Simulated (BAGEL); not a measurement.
# CH3AlF2 (SMILES [CH3][Al]([F])[F]): B3LYP/def2-SVPD (density fitting with qzvpp-jkfit)

What is the energy change on altering one bond length of CH3AlF2 at B3LYP/def2-SVPD (density fitting with qzvpp-jkfit)? 

Program for the calculation: BAGEL 1.2.2.

1 further run of the same task is left out (set aside as unsound or not needed).

**1. The system as given**

CH3AlF2: 7 atoms, total charge 0, spin state singlet. As SMILES, `[CH3][Al]([F])[F]`. Geometry: relaxed at PBE0-D4/def2-TZVP.

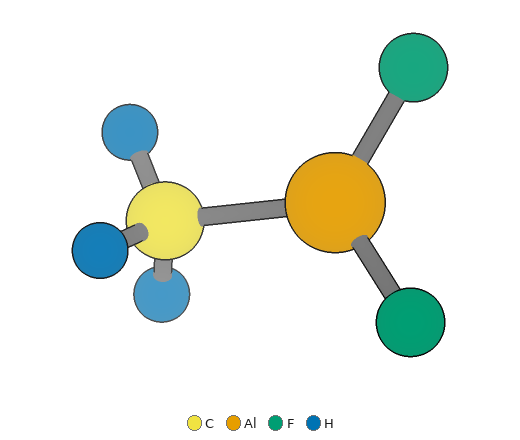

Viewed from a chosen angle; carbon yellow, aluminium amber, fluorine teal, hydrogen blue.

**2. The energy at B3LYP/def2-SVPD (density fitting with qzvpp-jkfit)**

File input.json:

```json
{ "bagel": [

{
  "title": "molecule",
  "basis": "def2-svpd.json",
  "df_basis": "qzvpp-jkfit",
  "angstrom": "true",
  "geometry": [
    { "atom": "C", "xyz": [   -0.253600,    0.825900,   -0.238700 ] },
    { "atom": "Al", "xyz": [    0.293100,   -0.956200,    0.245500 ] },
    { "atom": "F", "xyz": [    1.513200,   -1.219500,    1.315500 ] },
    { "atom": "F", "xyz": [   -0.423400,   -2.297600,   -0.378600 ] },
    { "atom": "H", "xyz": [   -1.075800,    0.816000,   -0.956100 ] },
    { "atom": "H", "xyz": [   -0.573400,    1.384500,    0.645100 ] },
    { "atom": "H", "xyz": [    0.581100,    1.378900,   -0.678200 ] }
  ]
},
{
  "title": "ks",
  "xc_func": "b3lyp"
},
{
  "title": "print",
  "file": "orbitals.molden",
  "orbitals": "true"
}

]}
```

The basis set def2-SVPD is read from a file made from the Basis Set Exchange's data (not shown).

Command:

```
$ BAGEL_NUM_THREADS=1 BAGEL input.json > input.out
```

Standard output:

```text
* using 1 threads per process

  ===============================================================
  ===============================================================

  *** Geometry ***

  { "atom" : "C", "xyz" : [     -0.479235,      1.560725,     -0.451078 ] },
  { "atom" : "Al", "xyz" : [      0.553879,     -1.806956,      0.463928 ] },
  { "atom" : "F", "xyz" : [      2.859534,     -2.304521,      2.485935 ] },
  { "atom" : "F", "xyz" : [     -0.800110,     -4.341835,     -0.715450 ] },
  { "atom" : "H", "xyz" : [     -2.032967,      1.542017,     -1.806767 ] },
  { "atom" : "H", "xyz" : [     -1.083569,      2.616326,      1.219062 ] },
  { "atom" : "H", "xyz" : [      1.098120,      2.605743,     -1.281612 ] },

  Number of auxiliary basis functions:      411

  Since a DF basis is specified, we compute 2- and 3-index integrals:
    o Being stored without compression. Storage requirement is 0.043 GB

  Number of basis functions:      114
  Number of electrons      :       40

    * METHOD: MOLECULE                             0.31

  *** Kohn-Sham DFT ***

    * Removing 11575 points whose weight is below 1.00e-10
    * Grid points: 92767

  === Nuclear Repulsion ===
   156.1292904402

       - DIIS with orbital gradients will be used.

  === KS iteration (b3lyp / def2-svpd.json) ===
      0       -450.17157698          0.08905711           0.58
      1       -314.02872052          0.20877435           0.56
      2       -406.39567027          0.12766018           0.57
      3       -439.38247828          0.16168639           0.58
      4       -481.01235464          0.04107868           0.57
      5       -480.98548708          0.04431803           0.58
      6       -481.77786057          0.01865744           0.58
      7       -481.87230503          0.01301374           0.58
      8       -481.96761314          0.00230195           0.57
      9       -481.96968199          0.00117881           0.58
     10       -481.97039573          0.00040456           0.57
     11       -481.97048292          0.00010883           0.58
     12       -481.97048879          0.00003185           0.57
     13       -481.97048934          0.00000531           0.58
     14       -481.97048936          0.00000224           0.57
     15       -481.97048936          0.00000028           0.57
     16       -481.97048936          0.00000028           0.57
     17       -481.97048936          0.00000006           0.57
     18       -481.97048936          0.00000002           0.57
     19       -481.97048936          0.00000001           0.57
    * SCF iteration converged.

    * Permanent dipole moment:
           (    0.265494,    -0.854185,     0.235219) a.u.

    * METHOD: KS                                  12.25

    * METHOD: PRINT                                0.07

  ===============================================================
```

Run time: 13 s. Hardware: 1 thread of Arm Neoverse N1, shared host; peak memory 0.48 GiB.

**3. The distorted shape, same level**

File input.json:

```json
{ "bagel" : [

{
  "title" : "molecule",
  "basis" : "def2-svpd.json",
  "df_basis" : "qzvpp-jkfit",
  "angstrom" : "true",
  "geometry" : [
    { "atom" : "C", "xyz" : [    0.002233,    0.379033,   -0.945720 ] },
    { "atom" : "Al", "xyz" : [    0.548933,   -1.403067,   -0.461520 ] },
    { "atom" : "F", "xyz" : [    1.769033,   -1.666367,    0.608480 ] },
    { "atom" : "F", "xyz" : [   -0.167567,   -2.744467,   -1.085620 ] },
    { "atom" : "H", "xyz" : [   -0.819967,    0.369133,   -1.663120 ] },
    { "atom" : "H", "xyz" : [   -0.573400,    1.384500,    0.645100 ] },
    { "atom" : "H", "xyz" : [    0.836933,    0.932033,   -1.385220 ] }
  ]
},
{ "title" : "ks", "xc_func" : "b3lyp" },
{ "title" : "print", "file" : "orbitals.molden", "orbitals" : "true" }

]}
```

The basis set def2-SVPD is read from a file made from the Basis Set Exchange's data (not shown).

Command:

```
$ BAGEL_NUM_THREADS=1 BAGEL input.json > input.out
```

Standard output:

```text
* using 1 threads per process

  ===============================================================
  ===============================================================

  *** Geometry ***

  { "atom" : "C", "xyz" : [      0.004220,      0.716269,     -1.787152 ] },
  { "atom" : "Al", "xyz" : [      1.037333,     -2.651412,     -0.872146 ] },
  { "atom" : "F", "xyz" : [      3.342988,     -3.148977,      1.149861 ] },
  { "atom" : "F", "xyz" : [     -0.316656,     -5.186291,     -2.051524 ] },
  { "atom" : "H", "xyz" : [     -1.549513,      0.697560,     -3.142841 ] },
  { "atom" : "H", "xyz" : [     -1.083569,      2.616326,      1.219062 ] },
  { "atom" : "H", "xyz" : [      1.581574,      1.761287,     -2.617686 ] },

  Number of auxiliary basis functions:      411

  Since a DF basis is specified, we compute 2- and 3-index integrals:
    o Being stored without compression. Storage requirement is 0.043 GB

  Number of basis functions:      114
  Number of electrons      :       40

    * METHOD: MOLECULE                             0.31

  *** Kohn-Sham DFT ***

    * Removing 10766 points whose weight is below 1.00e-10
    * Grid points: 93576

  === Nuclear Repulsion ===
   153.7378300428

       - DIIS with orbital gradients will be used.

  === KS iteration (b3lyp / def2-svpd.json) ===
      0       -450.90196021          0.08812921           0.59
      1       -319.67097901          0.18925758           0.57
      2       -407.93275540          0.12591527           0.58
      3       -463.91233603          0.14721852           0.57
      4       -481.39187256          0.02739701           0.57
      5       -481.03738882          0.03993929           0.57
      6       -481.54978058          0.02291515           0.58
      7       -481.69790089          0.01631301           0.58
      8       -481.82998908          0.00554886           0.58
      9       -481.84532167          0.00208427           0.57
     10       -481.84788300          0.00021985           0.57
     11       -481.84790720          0.00008961           0.57
     12       -481.84791228          0.00001306           0.57
     13       -481.84791234          0.00000945           0.57
     14       -481.84791239          0.00000285           0.57
     15       -481.84791240          0.00000100           0.57
     16       -481.84791240          0.00000052           0.58
     17       -481.84791240          0.00000006           0.61
     18       -481.84791240          0.00000003           0.59
     19       -481.84791240          0.00000001           0.58
    * SCF iteration converged.

    * Permanent dipole moment:
           (    0.185764,    -0.703433,     0.459611) a.u.

    * METHOD: KS                                  12.33

    * METHOD: PRINT                                0.06

  ===============================================================
```

Wall time 13 s (1 thread of Arm Neoverse N1, shared host); peak memory 0.49 GiB.

**4. Outcome**

Level: B3LYP/def2-SVPD (density fitting with qzvpp-jkfit).

| quantity | value |
| --- | --- |
| first shape: total energy | -481.97049 Eh |
| first shape: dipole moment | 2.35 D |
| first shape: HOMO energy | -9.18 eV |
| first shape: LUMO energy | -1.11 eV |
| first shape: HOMO–LUMO gap | 8.07 eV |
| distorted shape: total energy | -481.84791 Eh |
| distorted shape: dipole moment | 2.19 D |
| distorted shape: HOMO energy | -8.51 eV |
| distorted shape: LUMO energy | -3.03 eV |
| distorted shape: HOMO–LUMO gap | 5.49 eV |
| energy change with the C1–H6 bond stretched from 1.093 to 1.968 Å | 3.335 eV |

What this shows: With the C1–H6 bond stretched from 1.093 to 1.968 Å the energy rises by 3.34 eV (322 kJ/mol). The first shape isn't relaxed at this level, so the change isn't measured from a minimum.
